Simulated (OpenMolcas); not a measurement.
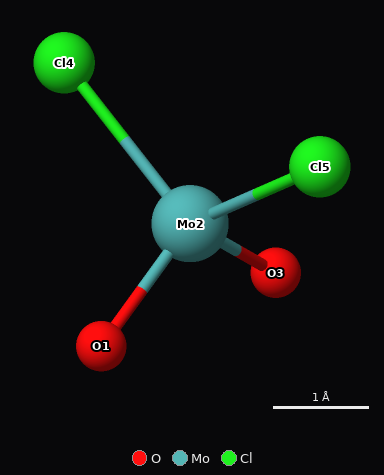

The input geometry (ball-and-stick view, seen at a tilt; atoms are numbered from 1 in the order of the input). Sticks mark near contacts.

# Single-point calculation of MoCl2O2 (part 1 of 2)

System: MoCl2O2.
Method: HF/ANO-RCC-MB, RHF, DKH2 (OpenMolcas 26.06).

The geometry comes from this level: PBE0-D4/def2-TZVP.

Input file
```
&GATEWAY
Coord=struct.xyz
Basis=ANO-RCC-MB
Group=NoSym
&SEWARD
&SCF
PrOrbitals=0
&LOCALISATION
Occupied
Freeze
Pipek-Mezey
&LOCALISATION
FileOrb=$Project.LocOrb
Virtual
Pipek-Mezey
```

File struct.xyz
```
5

O      0.160790    -0.193810     1.710330
Mo     0.067390    -0.061640     0.055230
O      1.227030    -1.074450    -0.573270
Cl    -1.960190    -0.720580    -0.637400
Cl     0.504990     2.050480    -0.554890
```

Launch command:
```bash
export MOLCAS_MEM=1860
pymolcas step1.inp > step1.log
```

What the program printed
```
--- Start Module: gateway ---

                                              &GATEWAY

                       available to each process: 1.9 GB of memory, 1 thread

++    Symmetry information:
      ---------------------

                    Character Table for C1

                             E
                    a        1  x, y, xy, Rz, z, xz, Ry, yz, Rx, I
--

++    Basis set information:
      ----------------------

      Basis set label: O.ANO-RCC...2S1P.

      Electronic valence basis set:
      ------------------
      Associated Effective Charge   8.000000 au
      Associated Actual Charge      8.000000 au
      Nuclear Model: Point charge

      Shell  nPrim  nBasis  Cartesian Spherical Contaminant
         s      14       2        X
         p       9       1        X

      Basis set label: MO.ANO-RCC...5S4P2D.

      Electronic valence basis set:
      ------------------
      Associated Effective Charge  42.000000 au
      Associated Actual Charge     42.000000 au
      Nuclear Model: Point charge

      Shell  nPrim  nBasis  Cartesian Spherical Contaminant
         s      21       5        X
         p      18       4        X
         d      13       2                 X

      Basis set label: O.ANO-RCC...2S1P.

      Electronic valence basis set:
      ------------------
      Associated Effective Charge   8.000000 au
      Associated Actual Charge      8.000000 au
      Nuclear Model: Point charge

      Shell  nPrim  nBasis  Cartesian Spherical Contaminant
         s      14       2        X
         p       9       1        X

      Basis set label: CL.ANO-RCC...3S2P.

      Electronic valence basis set:
      ------------------
      Associated Effective Charge  17.000000 au
      Associated Actual Charge     17.000000 au
      Nuclear Model: Point charge

      Shell  nPrim  nBasis  Cartesian Spherical Contaminant
         s      17       3        X
         p      12       2        X
--

++    Molecular structure info:
      -------------------------

                    ************************************************
                    **** Cartesian Coordinates / bohr, angstrom ****
                    ************************************************

     Center  Label                x              y              z                     x              y              z
        1      O1               0.303849      -0.366248       3.232055              0.160790      -0.193810       1.710330
        2      MO2              0.127349      -0.116483       0.104370              0.067390      -0.061640       0.055230
        3      O3               2.318751      -2.030416      -1.083323              1.227030      -1.074450      -0.573270
        4      CL4             -3.704222      -1.361699      -1.204511             -1.960190      -0.720580      -0.637400
        5      CL5              0.954293       3.874846      -1.048590              0.504990       2.050480      -0.554890

                    ***************************************
                    *    InterNuclear Distances / bohr    *
                    ***************************************

               1 O1            2 MO2           3 O3            4 CL4           5 CL5
    1 O1       0.000000
    2 MO2      3.142603        0.000000
    3 O3       5.044975        3.142610        0.000000
    4 CL4      6.061244        4.236115        6.061194        0.000000
    5 CL5      6.060848        4.236019        6.060946        7.010526        0.000000

                    *******************************************
                    *    InterNuclear Distances / angstrom    *
                    *******************************************

               1 O1            2 MO2           3 O3            4 CL4           5 CL5
    1 O1       0.000000
    2 MO2      1.662994        0.000000
    3 O3       2.669686        1.662998        0.000000
    4 CL4      3.207472        2.241655        3.207446        0.000000
    5 CL5      3.207263        2.241605        3.207315        3.709810        0.000000
--

            Nuclear Potential Energy            694.60332581 au

--- Stop Module: gateway /rc=_RC_ALL_IS_WELL_ ---

--- Start Module: seward ---

                                              &SEWARD

                       available to each process: 1.9 GB of memory, 1 thread

               SEWARD will generate:
                  Multipole Moment integrals up to order  2
                  Kinetic Energy integrals
                  Nuclear Attraction integrals (point charge)
                  One-Electron Hamiltonian integrals
                  Velocity integrals
                  Relativistic Douglas-Kroll-Hess integrals:
                    - Parametrization         : EXP
                    - DKH order of Hamiltonian: 2
                    - DKH order of Properties : 0
                         - multipole moment operators
                         - electric potential operators
                         - contact operators
                  Orbital angular momentum around ( -0.2089   0.1909  -0.1711 )
                  Velocity quadrupole around ( -0.2089   0.1909  -0.1711 )
                  Atomic mean-field integrals
                  Two-Electron Repulsion integrals

                   Integrals are discarded if absolute value <: 1.00E-14
                   Integral cutoff threshold is set to       <: 1.00E-16

            Nuclear Potential Energy            694.60332581 au

      Basis set specifications :
      Symmetry species         a
      Basis functions           55

--- Stop Module: seward /rc=_RC_ALL_IS_WELL_ ---
--- Module seward spent 5 seconds ---

--- Start Module: scf ---

                                                &SCF

                       available to each process: 1.9 GB of memory, 1 thread

++    Input section:
      --------------

      Header of the integral files:

      Cartesian coordinates in angstrom:
      -----------------------------------------------------
      No.  Label        X            Y            Z
      -----------------------------------------------------
       1   O1         0.16079000  -0.19381000   1.71033000
       2   MO2        0.06739000  -0.06164000   0.05523000
       3   O3         1.22703000  -1.07445000  -0.57327000
       4   CL4       -1.96019000  -0.72058000  -0.63740000
       5   CL5        0.50499000   2.05048000  -0.55489000
      -----------------------------------------------------
      Nuclear repulsion energy =  694.60332581
--

++    Orbital specifications:
      -----------------------

      Symmetry species               1
                                     a
      Frozen orbitals                0
      Occupied orbitals             46
      Secondary orbitals             9
      Deleted orbitals               0
      Total number of orbitals      55
      Number of basis functions     55
--

      Molecular charge                           0.000

++    Optimization specifications:
      ----------------------------

      SCF Algorithm: Conventional
      Minimized density differences are used
      Number of density matrices in core                 5
      Maximum number of NDDO SCF iterations            400
      Maximum number of HF SCF iterations              400
      Threshold for SCF energy change             1.00E-09
      Threshold for density matrix                1.00E-04
      Threshold for Fock matrix                   1.50E-04
      Threshold for linear dependence             1.00E-09
      Threshold at which DIIS is turned on        1.50E-01
      Maximum depth in the DIIS procedure                5
      Maximum depth in the BFGS Hessian update          30
      Threshold at which QNR/C2DIIS is turned on  7.50E-02
      Threshold for Norm(delta) (QNR/C2DIIS)      1.00E-03
      All orbitals punched on: SCFORB
--

      Input vectors read from INPORB
      Orbital file label: *Guess orbitals

++ Convergence information
                                   SCF        iterations: Energy and convergence statistics

Iter     Tot. SCF        One-elec.       Two-elec.     Energy      Max Dij or  Max Fij      DNorm      TNorm      AccCon     Time
         Energy          Energy          Energy        Change      Delta Norm                                                in Sec.

 The total and one-electron energies are shifted by a value of      5000. a.u.

   1  -116.649192806 -3420.992865986  2609.740347371   0.00E+00    8.87E-01*   1.80E-01*    1.38E+01   4.76E+02   None         0.
   2  -115.596040471 -3465.995536337  2655.796170058   1.05E+00*   2.90E-01*   1.26E-01*    4.79E+00   4.81E+02   EDIIS        0.
   3  -117.207070443 -3436.475834964  2624.665438713  -1.61E+00*   1.56E-01*   4.81E-02*    9.85E-01   4.77E+02   EDIIS        0.
   4  -117.197673715 -3429.233712363  2617.432712840   9.40E-03*   3.01E-02*   3.10E-02*    4.44E-01   4.76E+02   EDIIS        0.
   5  -117.232960658 -3434.135116722  2622.298830257  -3.53E-02*   3.12E-02*   7.30E-03*    1.45E-01   4.77E+02   c2DIIS       0.
   6  -117.233680354 -3433.828420941  2621.991414779  -7.20E-04*   1.23E-02*   2.69E-03*    8.63E-02   4.77E+02   QNRc2DIIS    0.
   7  -117.233937784 -3434.057168615  2622.219905024  -2.57E-04*   2.15E-02*   2.25E-03*    2.21E-02   4.77E+02   QNRc2DIIS    0.
   8  -117.234145820 -3433.978995874  2622.141524246  -2.08E-04*   7.74E-03*   1.80E-03*    9.16E-03   4.77E+02   QNRc2DIIS    0.
   9  -117.234174445 -3434.093660478  2622.256160226  -2.86E-05*   3.63E-03*   1.64E-03*    2.30E-03   4.77E+02   QNRc2DIIS    0.
  10  -117.234196888 -3434.019103649  2622.181580953  -2.24E-05*   3.26E-03*   4.69E-04*    2.19E-03   4.77E+02   QNRc2DIIS    0.
  11  -117.234203105 -3434.009594468  2622.172065555  -6.22E-06*   9.26E-04    1.41E-04     1.55E-03   4.77E+02   QNRc2DIIS    0.
  12  -117.234203632 -3434.012822012  2622.175292571  -5.28E-07*   1.99E-04    2.66E-05     5.02E-04   4.77E+02   QNRc2DIIS    0.
  13  -117.234203666 -3434.011809305  2622.174279831  -3.35E-08*   9.55E-05    9.44E-06     1.74E-04   4.77E+02   QNRc2DIIS    0.
  14  -117.234203672 -3434.011661692  2622.174132212  -5.90E-09*   1.88E-05    4.32E-06     8.81E-05   4.77E+02   QNRc2DIIS    0.
  15  -117.234203672 -3434.011691393  2622.174161912  -4.39E-10    1.36E-05    2.41E-06     2.71E-04   4.77E+02   QNRc2DIIS    0.

       Convergence after  15 Iterations
--

 *****************************************************************************************************************************
 *                                             SCF/KS-DFT Program, Final results                                             *
 *                                                       Final Results                                                       *
 *****************************************************************************************************************************

::    Total SCF energy                              -5117.2342036723
      One-electron energy                           -8434.0116913926
      Two-electron energy                            2622.1741619124
      Nuclear repulsion energy                        694.6033258080
      Kinetic energy (interpolated)                  5566.4592355414
      Virial theorem                                    0.9192978853
      Total spin, S(S+1)                                0.0000000000
      Total spin, S                                     0.0000000000
      Max non-diagonal density matrix element           0.0000100753
      Max non-diagonal Fock matrix element              0.0000015510

      No orbitals printed

++    Molecular charges:
      ------------------

      Mulliken charges per centre
      ---------------------------

                O1      MO2     O3      CL4     CL5
      Total    8.4171 40.5686  8.4171 17.2986 17.2986

      N-E     -0.4171  1.4314 -0.4171 -0.2986 -0.2986

      Total electronic charge=   92.000000

      Total            charge=   -0.000000
--

++    Static properties:
      ------------------

      LoProp Charges per center

                   O1       MO2      O3       CL4      CL5
      Nuclear      8.0000  42.0000   8.0000  17.0000  17.0000
      Electronic  -8.4065 -40.5334  -8.4065 -17.3268 -17.3268

      Total       -0.4065   1.4666  -0.4065  -0.3268  -0.3268
--

++    Natural Bond Order analysis
      ---------------------------
      Based on LoProp computed density
      -------------------------------------------------------------------------------------
      Atom A       Atom B       Bond Order
      -------------------------------------------------------------------------------------
      NBO located      0.999 non-bonded electrons on atom O1
      NBO located      0.967 non-bonded electrons on atom O1
      NBO located      0.914 non-bonded electrons on atom MO2
      NBO located      0.985 non-bonded electrons on atom MO2
      NBO located      0.992 non-bonded electrons on atom MO2
      NBO located      0.995 non-bonded electrons on atom MO2
      NBO located      1.000 non-bonded electrons on atom MO2
      NBO located      0.999 non-bonded electrons on atom MO2
      NBO located      0.999 non-bonded electrons on atom MO2
      NBO located      1.000 non-bonded electrons on atom MO2
      NBO located      1.000 non-bonded electrons on atom MO2
      NBO located      1.000 non-bonded electrons on atom MO2
      NBO located      1.000 non-bonded electrons on atom MO2
      NBO located      1.000 non-bonded electrons on atom MO2
      NBO located      1.000 non-bonded electrons on atom MO2
      NBO located      1.000 non-bonded electrons on atom MO2
      NBO located      1.000 non-bonded electrons on atom MO2
      NBO located      1.000 non-bonded electrons on atom MO2
      NBO located      1.000 non-bonded electrons on atom MO2
      NBO located      1.000 non-bonded electrons on atom MO2
      NBO located      0.999 non-bonded electrons on atom O3
      NBO located      0.923 non-bonded electrons on atom O3
      NBO located      0.939 non-bonded electrons on atom CL4
      NBO located      1.012 non-bonded electrons on atom CL4
      NBO located      0.999 non-bonded electrons on atom CL4
      NBO located      1.000 non-bonded electrons on atom CL4
      NBO located      1.000 non-bonded electrons on atom CL4
      NBO located      1.000 non-bonded electrons on atom CL4
      NBO located      1.000 non-bonded electrons on atom CL4
      NBO located      0.932 non-bonded electrons on atom CL5
      NBO located      1.008 non-bonded electrons on atom CL5
      NBO located      0.999 non-bonded electrons on atom CL5
      NBO located      1.000 non-bonded electrons on atom CL5
      NBO located      1.000 non-bonded electrons on atom CL5
      NBO located      1.000 non-bonded electrons on atom CL5
      NBO located      1.000 non-bonded electrons on atom CL5
      The remaining   11.325 electrons are to be considered as diffuse
--

++    Molecular properties:
      ---------------------
```

The OpenMolcas run behind this (5 atoms in its input) took 7.2 s (wall time) on one thread of Arm Neoverse V2. The host was shared with other jobs.
